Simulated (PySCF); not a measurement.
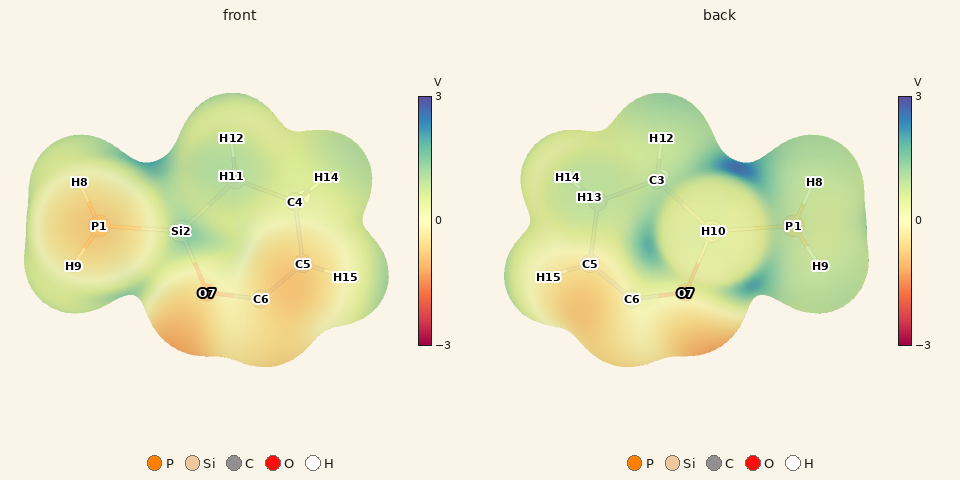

C4H8OPSi (doublet). The molecular electrostatic potential painted on the density surface at 0.004 e/bohr³, seen from the front and from behind; the colour scale runs from red (negative) to blue (positive).

Geometry: GFN2-xTB.

These are results of UKS B3LYP, pcH-1 on C H O P Si, non-relativistic, mean-field spin-orbit, GIAO (PySCF), not measurements.

```xyz
15

P     3.0071   -0.3271   -0.0643
Si    0.9132    0.2253   -0.5985
C    -0.3720   -1.0151    0.0684
C    -1.7221   -0.3266    0.2402
C    -1.6294    1.0195    0.9560
C    -0.5555    1.7553    0.9001
O     0.6075    1.5661    0.3220
H     3.1635   -1.1717   -1.1477
H     3.5721    0.7438   -0.7318
H     0.6193    0.5823   -1.9950
H    -0.0332   -1.3822    1.0404
H    -0.4937   -1.8850   -0.5760
H    -2.1786   -0.1579   -0.7401
H    -2.3956   -0.9640    0.8177
H    -2.5069    1.3453    1.4867
```

**Where is the surface potential most negative and most positive?**

The most negative region (about −1.2 V) lies over O7, the most positive (about +2.5 V) over Si2. O7 is a likely acceptor of a hydrogen bond.

Timing: the PySCF run behind this (15 atoms in its input) took 78 s of wall time on one thread of Arm Neoverse V2, with a peak memory of 1.1 GiB. The host was shared with other jobs.
